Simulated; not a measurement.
# V_N-V_Al in AlN (F-43m), charge 0

Aim: the structure, spin and electronic states of V_N-V_Al in AlN (F-43m) with charge 0. The model is a cell of 54 host atoms with 1 N and 1 Al taken out.

Program: an electronic-structure code. Level of theory: plane-wave PAW DFT, r2SCAN, HSE06 and PBE0; relaxation and single points of a defect supercell. Results are calculated unless marked as measured.

## (1) Starting point

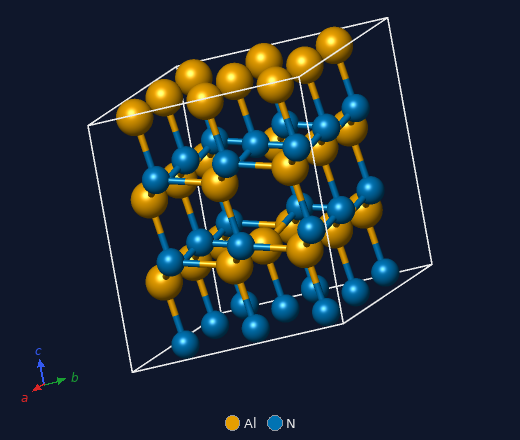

The starting structure, seen slightly off an axis (aluminium orange, nitrogen blue).

The cell holds 52 atoms: 26 Al and 26 N. Its edges and angles: a = 9.269 Å, b = 9.269 Å, c = 9.269 Å, α = 60.0°, β = 60.0°, γ = 60.0°. It derives from AlN (space group F-43m). Nearest the centre at fractional (0.375, 0.375, 0.542): N28 at 2.38 Å, N12 at 2.38 Å, N24 at 2.38 Å, Al31 at 2.38 Å, Al43 at 2.38 Å, Al27 at 2.38 Å, Al33 at 3.23 Å, Al45 at 3.23 Å.

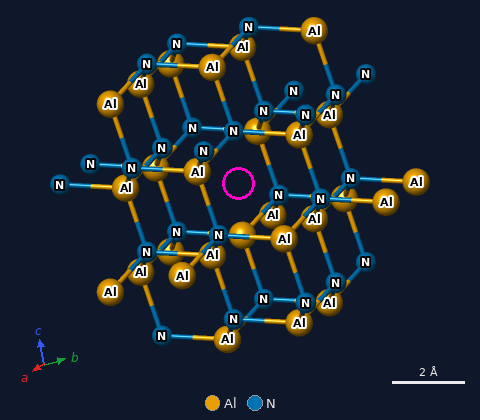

The atoms within 5 Å of the centre. A ring marks the centre wherever it is empty.

Coordinates:

```xyz
52
Lattice="0.0000 6.5542 6.5542 6.5542 0.0000 6.5542 6.5542 6.5542 0.0000" Properties=species:S:1:pos:R:3 pbc="T T T"
Al    0.0000    0.0000    0.0000
N     1.0924    1.0924    1.0924
Al    2.1847    2.1847    0.0000
N     3.2771    3.2771    1.0924
Al    4.3695    4.3695    0.0000
N     5.4618    5.4618    1.0924
Al    2.1847    0.0000    2.1847
N     3.2771    1.0924    3.2771
Al    4.3695    2.1847    2.1847
N     5.4618    3.2771    3.2771
Al    6.5542    4.3695    2.1847
N     7.6466    5.4618    3.2771
Al    4.3695    0.0000    4.3695
N     5.4618    1.0924    5.4618
Al    6.5542    2.1847    4.3695
N     7.6466    3.2771    5.4618
Al    8.7389    4.3695    4.3695
N     9.8313    5.4618    5.4618
Al    0.0000    2.1847    2.1847
N     1.0924    3.2771    3.2771
Al    2.1847    4.3695    2.1847
N     3.2771    5.4618    3.2771
Al    4.3695    6.5542    2.1847
N     5.4618    7.6466    3.2771
Al    2.1847    2.1847    4.3695
N     3.2771    3.2771    5.4618
Al    4.3695    4.3695    4.3695
N     7.6466    7.6466    5.4618
Al    4.3695    2.1847    6.5542
N     5.4618    3.2771    7.6466
Al    6.5542    4.3695    6.5542
N     7.6466    5.4618    7.6466
Al    8.7389    6.5542    6.5542
N     9.8313    7.6466    7.6466
Al    0.0000    4.3695    4.3695
N     1.0924    5.4618    5.4618
Al    2.1847    6.5542    4.3695
N     3.2771    7.6466    5.4618
Al    4.3695    8.7389    4.3695
N     5.4618    9.8313    5.4618
Al    2.1847    4.3695    6.5542
N     3.2771    5.4618    7.6466
Al    4.3695    6.5542    6.5542
N     5.4618    7.6466    7.6466
Al    6.5542    8.7389    6.5542
N     7.6466    9.8313    7.6466
Al    4.3695    4.3695    8.7389
N     5.4618    5.4618    9.8313
Al    6.5542    6.5542    8.7389
N     7.6466    7.6466    9.8313
Al    8.7389    8.7389    8.7389
N     9.8313    9.8313    9.8313
```

Known beforehand: the electronic dielectric constant, 4.64, and the static one, 8.51, computed on the host (DFPT, PBEsol, on the r2SCAN cell), and a cell off the functional's own equilibrium shifts the ionic part.

The cell's shortest repeat is 9.3 Å.

## (2) Geometry, r2SCAN

Random displacements of about 0.05 Å break the site symmetry at the start, so that the relaxation can reach a distorted minimum if there is one. Forces are taken at one point at (¼, ¼, ¼).

The input, q0.relax/input.yaml:

```yaml
crystal:
  lattice:
    - [0.0, 2.18472995, 2.18472995]
    - [2.18472995, 0.0, 2.18472995]
    - [2.18472995, 2.18472995, 0.0]
  atoms:
    - { symbol: Al, position: [0.0, 0.0, 0.0] }
    - { symbol: "N", position: [0.25, 0.25, 0.25] }
  supercell: [3, 3, 3]
  defects: [{ vacancy: 27 }, { vacancy: 28 }]
basis:
  ecutwfc: 500
  xc_grid: 2
hamiltonian:
  xc: r2scan
  pseudopotentials: { kind: paw, paw: { folder: soft_1 } }
kpoints:
  mp_grid: { grid: [1, 1, 1], shift: [0.25, 0.25, 0.25] }
scf:
  occupations: { method: fixed }
  max_iter: 100
output:
  forces: true
  charged_corrections:
    epsilon: 4.64
    static_epsilon: 8.51
    defect_position: [0.375, 0.375, 0.541667]
relax:
  f_tol: 0.02
  max_steps: 60
  random_displacement: { amplitude: 0.05, seed: 3564 }
checkpoint:
  write: "../q0.relax.run"
  compress: false
  write_wavefunctions: true
  write_every: 100000
```

Run with:

```
dft run input.yaml --threads 8 --pin off --max-ram 18841MiB --backend cpu --events-out ev --progress --plain --runs-dir out
```

Numbers of over 12 decimals in the logs are rounded to 6 here.

What it wrote:

```text
[... repeated set-up lines and file paths are left out, and long positions are rounded to six places ...]
Engine: dft, aarch64-unknown-linux-gnu
Pseudopotentials: kind: paw
Pseudopotential: Al, paw, valence charge 3, recommended cutoff 500 eV (meta_gga), soft_1/Al.paw
Pseudopotential: N, paw, valence charge 5, recommended cutoff 500 eV (meta_gga), soft_1/N.paw
Functional definition: r2SCAN
  parameter k0 = 0.174
  parameter k1 = 0.065
  parameter a1 = 4.9479
  exchange = r2scan_x(k0 = k0, k1 = k1, a1 = a1)
  correlation = r2scan_c
Crystal: 52 atoms, lattice volume = 563.102 Å³
Basis set: ecut = 500 eV, 14331 PW (Γ), exchange–correlation on 144×144×144 points (8 copies of the dense FFT grid, shifted against one another)
Bands: 156, of which v1, the nominal top of the filled ones, is band 104 counted from 1 (103 counted from 0)
Symmetry: 1 space group operations
k-points: 1
Non-local potential: Al, projectors of the file, l = 0: 2, l = 1: 2, l = 2: 1
Non-local potential: N, projectors of the file, l = 0: 2, l = 1: 2, l = 2: 1
PAW form: soft (Blöchl's): semilocal exchange-correlation on the pseudo side does not see the compensation charge
PAW frozen core: Al, regenerated for the run's functional (the file was generated under x = pbe(κ = 0.804, μ = 0.219515), c = pbe(β = 0.066725))
PAW frozen core: N, regenerated for the run's functional (the file was generated under x = pbe(κ = 0.804, μ = 0.219515), c = pbe(β = 0.066725))
PAW one-centre angular grid: Al, 302 points (default); XC on 160 Gauss nodes
PAW one-centre angular grid: N, 302 points (default); XC on 160 Gauss nodes
Initial density: superposition of atomic densities (chi_scale 0.1, normalization cell, long waves kept (reshape's long-wave potential 0.14 eV rms))
Initial wavefunctions: pseudopotential atomic-orbital guess
Functional: x = r2scan, c = r2scan; τ floored in thin density (d = 2e-4 eV/Å³)
SCF iter   1: F=—  HF=-24155.275512 eV  |F-HF|=—  |Δ(HF+E_count)|=         —  Δρ=1.35e-1  dr2=1.37e2  dr2_τ=1.44e1  ethr=3.10e-3  ⟨swp⟩=5.0  Hψ=516  notcnv=0  defer=50
preconditioner: auto → Resta (q_TF=auto, 2.311 Å⁻¹)  ε∞=3.3  [insulator: Δε(μ)=1.116 eV  Ē_g=14.920 eV  n_scr=112 (ndim 8)  ℏωp=22.6 eV  f_vac=0.000  ε∞_Penn≈3.3]
SCF iter   2: F=—  HF=-24125.988280 eV  |F-HF|=—  |Δ(HF+E_count)|=    2.93e1  Δρ=5.78e-2  dr2=1.89e1  dr2_τ=3.67e0  ethr=3.10e-3  ⟨swp⟩=3.0  Hψ=286  notcnv=0  defer=49
SCF iter   3: F=—  HF=-24128.399081 eV  |F-HF|=—  |Δ(HF+E_count)|=    2.41e0  Δρ=4.87e-2  dr2=1.67e1  dr2_τ=1.24e0  ethr=3.10e-3  ⟨swp⟩=2.0  Hψ=268  notcnv=0  defer=48
SCF iter   4: F=—  HF=-24127.769212 eV  |F-HF|=—  |Δ(HF+E_count)|=   6.30e-1  Δρ=3.59e-2  dr2=9.22e0  dr2_τ=8.11e-1  ethr=3.10e-3  ⟨swp⟩=3.0  Hψ=247  notcnv=0  defer=49
SCF iter   5: F=—  HF=-24126.995619 eV  |F-HF|=—  |Δ(HF+E_count)|=   7.74e-1  Δρ=2.29e-2  dr2=4.21e0  dr2_τ=1.81e-1  ethr=3.10e-3  ⟨swp⟩=2.0  Hψ=192  notcnv=0  defer=49
SCF iter   6: F=—  HF=-24127.093956 eV  |F-HF|=—  |Δ(HF+E_count)|=   9.83e-2  Δρ=1.87e-2  dr2=3.56e0  dr2_τ=1.76e-1  ethr=2.02e-3  ⟨swp⟩=2.0  Hψ=166  notcnv=0  defer=48
SCF iter   7: F=—  HF=-24126.906315 eV  |F-HF|=—  |Δ(HF+E_count)|=   1.88e-1  Δρ=1.67e-2  dr2=2.61e0  dr2_τ=2.39e-2  ethr=1.71e-3  ⟨swp⟩=1.0  Hψ=110  notcnv=0  defer=46
SCF iter   8: F=—  HF=-24126.826645 eV  |F-HF|=—  |Δ(HF+E_count)|=   7.97e-2  Δρ=1.26e-2  dr2=2.15e0  dr2_τ=3.89e-2  ethr=1.26e-3  ⟨swp⟩=2.0  Hψ=111  notcnv=0  defer=46
SCF iter   9: F=—  HF=-24127.055793 eV  |F-HF|=—  |Δ(HF+E_count)|=   2.29e-1  Δρ=2.28e-2  dr2=4.94e0  dr2_τ=1.60e-1  ethr=1.03e-3  ⟨swp⟩=2.0  Hψ=115  notcnv=0  defer=47  recentre
SCF iter  10: F=—  HF=-24126.779058 eV  |F-HF|=—  |Δ(HF+E_count)|=   2.77e-1  Δρ=9.67e-3  dr2=9.81e-1  dr2_τ=8.55e-3  ethr=1.03e-3  ⟨swp⟩=1.0  Hψ=164  notcnv=0  defer=46
SCF iter  11: F=—  HF=-24126.764181 eV  |F-HF|=—  |Δ(HF+E_count)|=   1.49e-2  Δρ=1.13e-2  dr2=1.16e0  dr2_τ=4.95e-2  ethr=4.72e-4  ⟨swp⟩=1.0  Hψ=110  notcnv=0  defer=46
SCF iter  12: F=—  HF=-24126.762182 eV  |F-HF|=—  |Δ(HF+E_count)|=   2.00e-3  Δρ=1.02e-2  dr2=1.00e0  dr2_τ=7.06e-2  ethr=4.72e-4  ⟨swp⟩=1.0  Hψ=110  notcnv=0  defer=46
SCF iter  13: F=—  HF=-24126.762343 eV  |F-HF|=—  |Δ(HF+E_count)|=   1.61e-4  Δρ=1.09e-2  dr2=1.15e0  dr2_τ=9.54e-3  ethr=4.72e-4  ⟨swp⟩=1.0  Hψ=110  notcnv=0  defer=46
SCF iter  14: F=—  HF=-24126.752757 eV  |F-HF|=—  |Δ(HF+E_count)|=   9.59e-3  Δρ=2.33e-3  dr2=5.53e-2  dr2_τ=1.46e-3  ethr=4.72e-4  ⟨swp⟩=1.0  Hψ=110  notcnv=0  defer=46
SCF iter  15: F=—  HF=-24126.754383 eV  |F-HF|=—  |Δ(HF+E_count)|=   1.63e-3  Δρ=5.98e-3  dr2=3.13e-1  dr2_τ=1.01e-2  ethr=2.66e-5  ⟨swp⟩=1.0  Hψ=110  notcnv=0  defer=46
SCF iter  16: F=—  HF=-24126.765403 eV  |F-HF|=—  |Δ(HF+E_count)|=   1.10e-2  Δρ=1.31e-2  dr2=1.59e0  dr2_τ=5.40e-2  ethr=2.66e-5  ⟨swp⟩=2.0  Hψ=111  notcnv=0  defer=46  recentre
SCF iter  17: F=—  HF=-24126.752088 eV  |F-HF|=—  |Δ(HF+E_count)|=   1.33e-2  Δρ=1.09e-3  dr2=1.12e-2  dr2_τ=7.74e-4  ethr=2.66e-5  ⟨swp⟩=1.0  Hψ=110  notcnv=0  defer=46
SCF iter  18: F=—  HF=-24126.751926 eV  |F-HF|=—  |Δ(HF+E_count)|=   1.62e-4  Δρ=9.08e-4  dr2=7.13e-3  dr2_τ=1.36e-4  ethr=5.38e-6  ⟨swp⟩=1.0  Hψ=110  notcnv=0  defer=46
SCF iter  19: F=—  HF=-24126.751608 eV  |F-HF|=—  |Δ(HF+E_count)|=   3.19e-4  Δρ=1.67e-4  dr2=2.31e-4  dr2_τ=1.42e-5  ethr=3.43e-6  ⟨swp⟩=1.0  Hψ=156  notcnv=0  defer=46
SCF iter  20: F=—  HF=-24126.751613 eV  |F-HF|=—  |Δ(HF+E_count)|=   5.14e-6  Δρ=3.36e-4  dr2=1.03e-3  dr2_τ=3.42e-5  ethr=1.11e-7  ⟨swp⟩=2.0  Hψ=112  notcnv=0  defer=46
SCF iter  21: F=—  HF=-24126.751612 eV  |F-HF|=—  |Δ(HF+E_count)|=   4.33e-7  Δρ=3.49e-4  dr2=1.13e-3  dr2_τ=4.57e-5  ethr=1.11e-7  ⟨swp⟩=1.0  Hψ=110  notcnv=0  defer=46
SCF iter  22: F=—  HF=-24126.751608 eV  |F-HF|=—  |Δ(HF+E_count)|=   4.80e-6  Δρ=1.00e-4  dr2=9.05e-5  dr2_τ=2.60e-6  ethr=1.11e-7  ⟨swp⟩=1.0  Hψ=110  notcnv=0  defer=46
SCF iter  23: F=-24126.751600 eV  HF=-24126.751608 eV  |F-HF|=7.99e-6  |Δ(HF+E_count)|=   3.55e-8  Δρ=3.37e-5  dr2=9.51e-6  dr2_τ=2.12e-7  ethr=4.81e-9  ⟨swp⟩=2.0  Hψ=351  notcnv=0
SCF 1 converged in 23 iterations: F = -24126.751600 eV  dr2 = 9.51e-6
  greatest PAW one-centre occupation: 0.806 electrons in one spin orbital (limit 2), on the N atom at site 23 (counted from 0), in its partial waves of l = 0
relax step   1: F+E_penalty+E_count = -24126.75159961 eV  Δ(F+E_penalty+E_count) = +0.000e0 eV  max|allowed force component| = 2.094e0 eV/Å  Δτ_max = 0.0000 Å  (23 SCF iters, dr2 threshold 1.00e-5 eV, accepted)
[... the SCF cycles and remarks between the steps are left out from here to the last step ...]
relax step   2: F+E_penalty+E_count = -24128.32335480 eV  Δ(F+E_penalty+E_count) = -1.572e0 eV  max|allowed force component| = 1.076e0 eV/Å  Δτ_max = 0.1660 Å  (15 SCF iters, dr2 threshold 1.00e-4 eV, accepted)
relax step   3: F+E_penalty+E_count = -24128.94388768 eV  Δ(F+E_penalty+E_count) = -6.205e-1 eV  max|allowed force component| = 2.487e-1 eV/Å  Δτ_max = 0.1127 Å  (17 SCF iters, dr2 threshold 7.23e-5 eV, accepted)
relax step   4: F+E_penalty+E_count = -24128.98646318 eV  Δ(F+E_penalty+E_count) = -4.258e-2 eV  max|allowed force component| = 2.830e-1 eV/Å  Δτ_max = 0.0669 Å  (12 SCF iters, dr2 threshold 3.87e-6 eV, accepted)
relax step   5: F+E_penalty+E_count = -24129.01548343 eV  Δ(F+E_penalty+E_count) = -2.902e-2 eV  max|allowed force component| = 1.608e-1 eV/Å  Δτ_max = 0.0359 Å  (12 SCF iters, dr2 threshold 5.01e-6 eV, accepted)
relax step   6: F+E_penalty+E_count = -24129.04118176 eV  Δ(F+E_penalty+E_count) = -2.570e-2 eV  max|allowed force component| = 7.423e-2 eV/Å  Δτ_max = 0.0705 Å  (12 SCF iters, dr2 threshold 8.35e-6 eV, accepted)
relax step   7: F+E_penalty+E_count = -24129.02315985 eV  Δ(F+E_penalty+E_count) = +1.802e-2 eV  max|allowed force component| = 3.440e-1 eV/Å  Δτ_max = 0.0598 Å  (12 SCF iters, dr2 threshold 1.17e-6 eV, rejected (line search))
relax step   8: F+E_penalty+E_count = -24129.04963323 eV  Δ(F+E_penalty+E_count) = -8.451e-3 eV  max|allowed force component| = 4.905e-2 eV/Å  Δτ_max = 0.0287 Å  (10 SCF iters, accepted)
relax step   9: F+E_penalty+E_count = -24129.07070239 eV  Δ(F+E_penalty+E_count) = -2.107e-2 eV  max|allowed force component| = 1.716e-1 eV/Å  Δτ_max = 0.0967 Å  (9 SCF iters, dr2 threshold 5.13e-7 eV, accepted)
relax step  10: F+E_penalty+E_count = -24128.84178707 eV  Δ(F+E_penalty+E_count) = +2.289e-1 eV  max|allowed force component| = 7.472e-1 eV/Å  Δτ_max = 0.1470 Å  (6 SCF iters, dr2 threshold 1.29e-5 eV, rejected (line search))
relax step  11: F+E_penalty+E_count = -24129.07770940 eV  Δ(F+E_penalty+E_count) = -7.007e-3 eV  max|allowed force component| = 1.819e-1 eV/Å  Δτ_max = 0.0385 Å  (9 SCF iters, accepted)
relax step  12: F+E_penalty+E_count = -24129.07062970 eV  Δ(F+E_penalty+E_count) = +7.080e-3 eV  max|allowed force component| = 2.439e-1 eV/Å  Δτ_max = 0.0365 Å  (5 SCF iters, dr2 threshold 3.31e-5 eV, rejected (line search))
relax step  13: F+E_penalty+E_count = -24129.08665684 eV  Δ(F+E_penalty+E_count) = -8.947e-3 eV  max|allowed force component| = 2.537e-2 eV/Å  Δτ_max = 0.0159 Å  (8 SCF iters, accepted)
SCF iter   1: F=—  HF=-24129.087554 eV  |F-HF|=—  |Δ(HF+E_count)|=         —  Δρ=3.54e-4  dr2=8.48e-4  dr2_τ=2.48e-3  ethr=3.12e-6  ⟨swp⟩=4.0  Hψ=310  notcnv=0  defer=50
SCF iter   2: F=—  HF=-24129.087343 eV  |F-HF|=—  |Δ(HF+E_count)|=   2.11e-4  Δρ=2.03e-4  dr2=2.41e-4  dr2_τ=1.18e-5  ethr=4.08e-7  ⟨swp⟩=2.0  Hψ=244  notcnv=0  defer=48
SCF iter   3: F=—  HF=-24129.087314 eV  |F-HF|=—  |Δ(HF+E_count)|=   2.90e-5  Δρ=1.21e-4  dr2=1.12e-4  dr2_τ=1.24e-5  ethr=1.16e-7  ⟨swp⟩=2.0  Hψ=192  notcnv=0  defer=45
SCF iter   4: F=—  HF=-24129.087287 eV  |F-HF|=—  |Δ(HF+E_count)|=   2.72e-5  Δρ=3.13e-5  dr2=4.49e-6  dr2_τ=7.80e-7  ethr=5.37e-8  ⟨swp⟩=2.0  Hψ=192  notcnv=0  defer=45
SCF iter   5: F=—  HF=-24129.087059 eV  |F-HF|=—  |Δ(HF+E_count)|=   2.28e-4  Δρ=1.27e-5  dr2=6.07e-7  dr2_τ=5.21e-8  ethr=2.16e-9  ⟨swp⟩=2.0  Hψ=192  notcnv=0  defer=45
SCF iter   6: F=-24129.087060 eV  HF=-24129.087060 eV  |F-HF|=1.42e-8  |Δ(HF+E_count)|=   4.23e-7  Δρ=3.09e-6  dr2=5.48e-8  dr2_τ=4.66e-9  ethr=4.81e-11  ⟨swp⟩=5.0  Hψ=471  notcnv=0
SCF 14 converged in 6 iterations: F = -24129.087060 eV  dr2 = 5.48e-8
relax step  14: F+E_penalty+E_count = -24129.08705987 eV  Δ(F+E_penalty+E_count) = -4.030e-4 eV  max|allowed force component| = 1.483e-2 eV/Å  Δτ_max = 0.0057 Å  (6 SCF iters, accepted)
NSCF: frozen V_eff on 1 k-points
the band table was solved once a step of the walk had ended and its energy, with any forces and stress, was formed, with the checks that follow a solve (919 applications of the Hamiltonian). They found nothing against the state; [...]
iter 1 solved again at ethr=2.63e-11 eV; its pass at ethr=3.10e-3 eV (dr2=5.48e-8 eV) is discarded
SCF iter   1: F=—  HF=-24129.087060 eV  |F-HF|=—  |Δ(HF+E_count)|=         —  Δρ=3.09e-6  dr2=5.48e-8  dr2_τ=4.65e-9  ethr=2.63e-11  ⟨swp⟩=1.0  Hψ=435  notcnv=0
SCF iter   2: F=-24129.087060 eV  HF=-24129.087060 eV  |F-HF|=1.43e-8  |Δ(HF+E_count)|=   1.22e-8  Δρ=1.68e-6  dr2=1.70e-8  dr2_τ=8.40e-10  ethr=2.63e-11  ⟨swp⟩=4.0  Hψ=366  notcnv=0
SCF 15 converged in 2 iterations: F = -24129.087060 eV  dr2 = 1.70e-8
NSCF: frozen V_eff on 1 k-points
the band table was solved once a step of the walk had ended and its energy, with any forces and stress, was formed, with the checks that follow a solve (637 applications of the Hamiltonian). They found nothing against the state; [...]
SCF converged after 2 iterations
Free energy (F): -24129.087060 eV
Harris-Foulkes:  -24129.087060 eV  (|F-HF|=1.43e-8)
Internal energy: -24129.087060 eV  (E = F + TS)
E sigma→0 (E₀):  -24129.087060 eV
Fermi energy:    8.000476 eV
--- Per-component energies (eV) ---
  E_band       = 216.009752
  E_kinetic    = 4106.294664
  E_local      = -6071.802048  (includes V_loc(G=0)·N_el)
  E_nonlocal   = 1137.117529
  E_hartree    = 2291.524157
  E_xc         = -2500.496498
  E_vxc        = -3060.736423  (∫ρ·V_xc dr)
  E_paw        = -15731.466903  (= ΣΔE_a)
  E_vpaw       = -641.710393  (= ΣTr[D̂ρ^β])
  E_aug_tail   = -0.000123  (compensation charges beyond the density's cutoff)
  E_vtau       = 163.797971  (kinetic-family band-sum trace: ∫τ·v_τ [+ j·A + Jᵃ·Aᵃ] dr)
  E_ewald      = -7357.926343
  E_core_change = -2.331495  (= ΣΔE_core)
  E_smearing   = -0.000000  (= −TS)
  E_closure    = -0.000000  (closes the sum)
  Σ components = -24129.087060   (vs F -24129.087060, Δ=0.00e0)
--- Forces (eV/Å), atoms counted from 1 ---
  atom   1  Al    -0.00285048     0.00007085     0.00037457
  atom   2  N      0.00415582    -0.00039110    -0.00095395
  [... 9 atoms left out ...]
  atom  12  N      0.00550237     0.00085648    -0.01195623
  [... 11 atoms left out ...]
  atom  24  N     -0.00568557    -0.00478023    -0.00566914
  [... 2 atoms left out ...]
  atom  27  Al     0.00877801     0.00750649     0.00149854
  atom  28  N     -0.00002308    -0.00484050    -0.01239454
  [... 2 atoms left out ...]
  atom  31  Al    -0.01449658     0.00189487    -0.00334739
  atom  32  N      0.00622489     0.00315848    -0.00160021
  atom  33  Al    -0.00592231     0.00440251     0.00975814
  [... 5 atoms left out ...]
  atom  39  Al     0.00297337     0.00586886     0.00675670
  [... 3 atoms left out ...]
  atom  43  Al     0.00689248    -0.00109854    -0.00789163
  [... 1 atom left out ...]
  atom  45  Al     0.00229082     0.00328107     0.00955813
  [... 7 atoms left out ...]
  max |Σ_I F_I| component: 2.36e-2 eV/Å
--- Band table (eV) ---
  k-point 0: bands = ["-9.4891", "-8.8229", "-8.5841", "-8.4200", [... 148 left out ...] "17.5024", "17.5908", "17.6078", "17.9244"]
--- Relaxed structure (14 steps of the walk, 11 accepted, 0 SCFs on fresh bases) ---
  F+E_penalty+E_count = -24129.08705987 eV   max|allowed force component| = 1.483e-2 eV/Å
  atoms:
    - { symbol: Al, position: [0.001247, 9.356517607173205e-5, -0.001155] }
    - { symbol: N, position: [0.083414, 0.082289, 0.085998] }
    [... 9 atoms left out ...]
    - { symbol: N, position: [0.064829, 0.424011, 0.755127] }
    [... 11 atoms left out ...]
    - { symbol: N, position: [0.425138, 0.063288, 0.755643] }
    [... 2 atoms left out ...]
    - { symbol: Al, position: [0.318579, 0.317328, 0.321136] }
    - { symbol: N, position: [0.426221, 0.424985, 0.755043] }
    [... 2 atoms left out ...]
    - { symbol: Al, position: [0.318694, 0.708196, 0.322357] }
    - { symbol: N, position: [0.418068, 0.750094, 0.417877] }
    - { symbol: Al, position: [0.333099, 0.661206, 0.672418] }
    [... 5 atoms left out ...]
    - { symbol: Al, position: [0.660788, -0.000182, 0.673199] }
    [... 3 atoms left out ...]
    - { symbol: Al, position: [0.709537, 0.317631, 0.321938] }
    [... 1 atom left out ...]
    - { symbol: Al, position: [0.662389, 0.331956, 0.672265] }
    [... 7 atoms left out ...]
```

Wall time 60 s (8 threads of Arm Neoverse V2, shared host); peak memory 1.2 GiB; 7.2 min of CPU time.

(Continued in part 2 of 2.)

[Logs are printed without paths, hosts, clocks, repeated set-up lines and the standing remarks that a program may print on its own settings, such as how far it seeks lower states.]

[Hosts, paths, dates, database ids (printed as entryN), source tags and the programs' standing remarks are cut or masked in the printed files.]

[A defect's name tells the site on which it was built; relaxed atoms can leave that site.]

[For some hosts the program warned that the k-mesh of the response run may be too coarse for force constants and the static dielectric constant; such warnings are not shown here.]
